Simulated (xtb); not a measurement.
## C₃H₇AlBr (charge −1): energy and gradient calculation

System: C₃H₇AlBr, charge −1, multiplicity 3, SMILES C=[CH][AlH-]([CH3])[Br].
Method: GFN1-xTB (xtb 6.7.1).

The geometry is that of the parent species in another charge or spin state. The geometry comes from this level: GFN2-xTB.

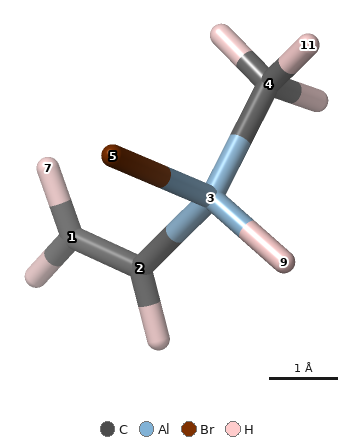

Figure 1. The structure as given in the input (stick view, seen at a tilt; atoms are numbered from 1 in the order of the input). Sticks mark near contacts. Bond lengths as drawn: Al–Br 2.33 Å, Al–C 2.03 Å, Al–H 1.59 Å, C–C 1.33 Å and C–H 1.08 to 1.10 Å.

## Input (in.coord)
```
$coord angs
    -2.1579600    -0.1365400     0.2760900  C
    -1.0752800    -0.0895700     1.0477800  C
     0.7797500     0.5224800     0.4868900  Al
     1.5117800    -0.5213800    -1.0952100  C
     0.6564400     2.7658300    -0.1166300  Br
    -3.1372300    -0.4870500     0.6054100  H
    -2.1251400     0.1876200    -0.7568500  H
    -1.2360900    -0.4385600     2.0793700  H
     1.7678200     0.4811200     1.7365600  H
     0.8962500    -0.4837800    -2.0054900  H
     2.5188000    -0.2111300    -1.4104600  H
     1.6008500    -1.5890300    -0.8474600  H
$end
```

## File .CHRG
```
-1
```

## File .UHF
```
2
```

Launched with:
```bash
xtb in.coord --gfn 1 --grad > out.txt 2> xtb.err
```

## The program's output
```
* xtb version 6.7.1
   ID    Z sym.   atoms
    1    6 C      1, 2, 4
    2   13 Al     3
    3   35 Br     5
    4    1 H      6-12

           -------------------------------------------------
          |                Calculation Setup                |
           -------------------------------------------------

          program call               : xtb in.coord --gfn 1 --grad
          coordinate file            : in.coord
          omp threads                :                     1

           -------------------------------------------------
          |                 G F N 1 - x T B                 |
           -------------------------------------------------

      * Hamiltonian:
        H0-scaling (s, p, d)           1.850000    2.250000    2.000000
        zeta-weighting                 0.000000
      * Dispersion:
        s8                             2.400000
        a1                             0.630000
        a2                             5.000000
        s9                             0.000000
      * Repulsion:
        kExp                           1.500000
        rExp                           1.000000
      * Coulomb:
        alpha                          2.000000
        third order                    atomic
        anisotropic                    false
      * Halogen bond correction:
        rad-scale                      1.300000
        damping                        0.440000

          ...................................................
          :                      SETUP                      :
          :.................................................:
          :  # basis functions                  46          :
          :  # atomic orbitals                  44          :
          :  # shells                           26          :
          :  # electrons                        30          :
          :  # halogen bonds                     0          :
          :  max. iterations                   250          :
          :  Hamiltonian                  GFN1-xTB          :
          :  restarted?                      false          :
          :  GBSA solvation                  false          :
          :  PC potential                    false          :
          :  electronic temp.          300.0000000     K    :
          :  accuracy                    1.0000000          :
          :  -> integral cutoff          0.2500000E+02      :
          :  -> integral neglect         0.1000000E-07      :
          :  -> SCF convergence          0.1000000E-05 Eh   :
          :  -> wf. convergence          0.2000000E-04 e    :
          :  Broyden damping             0.4000000          :
          :  net charge                         -1          :
          :  unpaired electrons                  2          :
          ...................................................

 iter      E             dE          RMSdq      gap      omega  full diag
   1    -13.8784826 -0.138785E+02  0.119E+01    1.56       0.0  T
   2     15.8536587  0.297321E+02  0.228E+01    0.23       1.0  T
   3    -14.9988452 -0.308525E+02  0.619E+00    2.65       1.0  T
   4    -14.9846775  0.141677E-01  0.450E+00    1.98       1.0  T
   5    -15.4535737 -0.468896E+00  0.345E+00    1.65       1.0  T
   6    -15.4423540  0.112198E-01  0.328E+00    1.68       1.0  T
   7    -15.5182981 -0.759441E-01  0.280E+00    1.43       1.0  T
   8    -15.5237390 -0.544087E-02  0.195E+00    1.35       1.0  T
   9    -15.5323005 -0.856156E-02  0.589E-01    1.21       1.0  T
  10    -15.5324153 -0.114806E-03  0.516E-01    1.18       1.0  T
  11    -15.5328398 -0.424459E-03  0.133E-01    1.12       1.0  T
  12    -15.5328703 -0.304720E-04  0.730E-02    1.08       1.0  T
  13    -15.5328722 -0.193275E-05  0.163E-02    1.09       1.8  T
  14    -15.5328722  0.244696E-07  0.182E-03    1.09      15.8  T
  15    -15.5328722 -0.462772E-07  0.239E-03    1.09      12.1  T
  16    -15.5328723 -0.530328E-07  0.517E-04    1.09      55.8  T
  17    -15.5328723 -0.848280E-08  0.148E-04    1.09     195.2  T
  18    -15.5328723 -0.819073E-09  0.670E-05    1.09     431.1  T

   *** convergence criteria satisfied after 18 iterations ***

         #    Occupation            Energy/Eh            Energy/eV
      -------------------------------------------------------------
         1        2.0000           -0.5093446             -13.8600
       ...           ...                  ...                  ...
        10        2.0000           -0.2626519              -7.1471
        11        2.0000           -0.2605584              -7.0902
        12        2.0000           -0.2513808              -6.8404
        13        2.0000           -0.2332471              -6.3470
        14        1.9996           -0.2206183              -6.0033
        15        1.0004           -0.2056350              -5.5956
        16        1.0000           -0.0262468              -0.7142 (HOMO)
        17                          0.0136286               0.3709 (LUMO)
        18                          0.0416829               1.1342
        19                          0.0593140               1.6140
        20                          0.0750490               2.0422
        21                          0.0797701               2.1707
       ...                                ...                  ...
        44                          1.2266711              33.3794
      -------------------------------------------------------------
                  HL-Gap            0.0398755 Eh            1.0851 eV
             Fermi-level           -0.1097179 Eh           -2.9856 eV

 transition dipole moment (au) for excitation:          15          16
     X       Y       Z
   0.0779  -0.3032  -0.1305  total (au/Debye):    0.339   0.862
 dE (eV)             :    4.881
 oscillator strength :  0.19457E-01

 SCC (total)                   0 d,  0 h,  0 min,  0.025 sec
 SCC setup                      ...        0 min,  0.000 sec (  0.547%)
 Dispersion                     ...        0 min,  0.000 sec (  0.213%)
 classical contributions        ...        0 min,  0.000 sec (  0.053%)
 integral evaluation            ...        0 min,  0.003 sec ( 14.139%)
 iterations                     ...        0 min,  0.009 sec ( 35.188%)
 molecular gradient             ...        0 min,  0.007 sec ( 28.601%)
 printout                       ...        0 min,  0.005 sec ( 21.199%)

         :::::::::::::::::::::::::::::::::::::::::::::::::::::
         ::                     SUMMARY                     ::
         :::::::::::::::::::::::::::::::::::::::::::::::::::::
         :: total energy             -15.372184615756 Eh    ::
         :: gradient norm              0.168996909400 Eh/a0 ::
         :: HOMO-LUMO gap              1.085066835948 eV    ::
         ::.................................................::
         :: SCC energy               -15.532872282792 Eh    ::
         :: -> electrostatic           0.105394221038 Eh    ::
         :: repulsion energy           0.165219439265 Eh    ::
         :: dispersion energy         -0.004531772230 Eh    ::
         :: halogen bond corr.         0.000000000000 Eh    ::
         :: add. restraining           0.000000000000 Eh    ::
         :: total charge              -0.999999999364 e     ::
         :::::::::::::::::::::::::::::::::::::::::::::::::::::

           -------------------------------------------------
          |                Property Printout                |
           -------------------------------------------------

    * Orbital Energies and Occupations

         #    Occupation            Energy/Eh            Energy/eV
      -------------------------------------------------------------
         1        2.0000           -0.5093446             -13.8600
       ...           ...                  ...                  ...
         4        2.0000           -0.3747699             -10.1980
         5        2.0000           -0.3406598              -9.2698
         6        2.0000           -0.3371652              -9.1747
         7        2.0000           -0.3364156              -9.1543
         8        2.0000           -0.3237408              -8.8094
         9        2.0000           -0.2853916              -7.7659
        10        2.0000           -0.2626519              -7.1471
        11        2.0000           -0.2605584              -7.0902
        12        2.0000           -0.2513808              -6.8404
        13        2.0000           -0.2332471              -6.3470
        14        1.9996           -0.2206183              -6.0033
        15        1.0004           -0.2056350              -5.5956
        16        1.0000           -0.0262468              -0.7142 (HOMO)
        17                          0.0136286               0.3709 (LUMO)
        18                          0.0416829               1.1342
        19                          0.0593140               1.6140
        20                          0.0750490               2.0422
        21                          0.0797701               2.1707
        22                          0.0898166               2.4440
        23                          0.0993829               2.7043
        24                          0.1029012               2.8001
        25                          0.1085563               2.9540
        26                          0.1095246               2.9803
        27                          0.1323331               3.6010
       ...                                ...                  ...
        44                          1.2266711              33.3794
      -------------------------------------------------------------
                  HL-Gap            0.0398755 Eh            1.0851 eV
             Fermi-level           -0.1097179 Eh           -2.9856 eV

  Mulliken/CM5 charges         n(s)   n(p)   n(d)
     1     -0.30036 -0.39905   0.973  3.327  0.000
     2     -0.15435 -0.18390   1.043  3.111  0.000
     3      0.02703 -0.16943   1.216  1.210  0.547
     4     -0.19999 -0.31544   1.023  3.177  0.000
     5     -0.18308 -0.13279   1.889  5.305 -0.011
     6     -0.00217  0.04916   1.002  0.000  0.000
     7      0.00098  0.05505   0.999  0.000  0.000
     8      0.00426  0.05949   0.996  0.000  0.000
     9     -0.19991 -0.12647   1.200  0.000  0.000
    10      0.00674  0.05845   0.993  0.000  0.000
    11      0.00037  0.05209   1.000  0.000  0.000
    12      0.00050  0.05284   0.999  0.000  0.000

Wiberg/Mayer (AO) data.
largest (>0.10) Wiberg bond orders for each atom

 ---------------------------------------------------------------------------
     #   Z sym  total        # sym  WBO       # sym  WBO       # sym  WBO
 ---------------------------------------------------------------------------
     1   6      3.515 --     2      1.531     7      0.927     6      0.911
                             3      0.102
     2   6      3.384 --     1      1.531     8      0.911     3      0.722
     3  13      3.825 --     5      1.177     9      0.807     4      0.791
                             2      0.722     1      0.102
     4   6      3.871 --    12      0.954    10      0.954    11      0.948
                             3      0.791
     5  35      1.363 --     3      1.177
     6   1      1.004 --     1      0.911
     7   1      1.004 --     1      0.927
     8   1      1.007 --     2      0.911
     9   1      0.962 --     3      0.807
    10   1      1.004 --     4      0.954
    11   1      1.005 --     4      0.948
    12   1      1.015 --     4      0.954
 ---------------------------------------------------------------------------

Topologies differ in total number of bonds
Writing topology from bond orders to xtbtopo.mol

 dipole moment from electron density (au)
     X       Y       Z
   0.3374  -1.7578  -0.8348  total (Debye):    5.020

           -------------------------------------------------
          | TOTAL ENERGY              -15.372184615756 Eh   |
          | GRADIENT NORM               0.168996909400 Eh/α |
          | HOMO-LUMO GAP               1.085066835948 eV   |
           -------------------------------------------------

------------------------------------------------------------------------
------------------------------------------------------------------------
 total:
 *  cpu-time:     0 d,  0 h,  0 min,  0.033 sec
 * ratio c/w:     0.996 speedup
 SCF:
 *  cpu-time:     0 d,  0 h,  0 min,  0.025 sec
 * ratio c/w:     0.999 speedup
```

## Standard error
```
normal termination of xtb
```

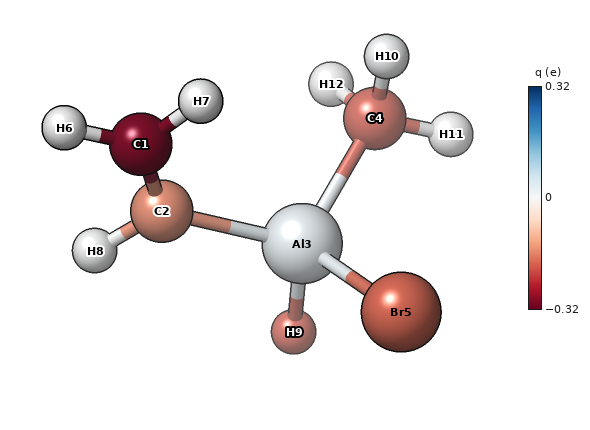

Figure 2. Mulliken charges, as the colour of each atom (ball-and-stick view, seen at a tilt; atoms are numbered from 1 in the order of the input). By element: C −0.30 to −0.15, Al +0.03, Br −0.18 and H −0.20 to +0.01 e.

## Key numbers

```csv
quantity,value
outcome,converged
electrons treated,30
total energy,−15.372185 hartree
dispersion energy,−0.004532 hartree
basis functions,46
largest force,6.326 eV/Å
hardware,"1 thread of Arm Neoverse N1, 98 GiB of memory available, shared host"
peak memory,0.071 GiB
```
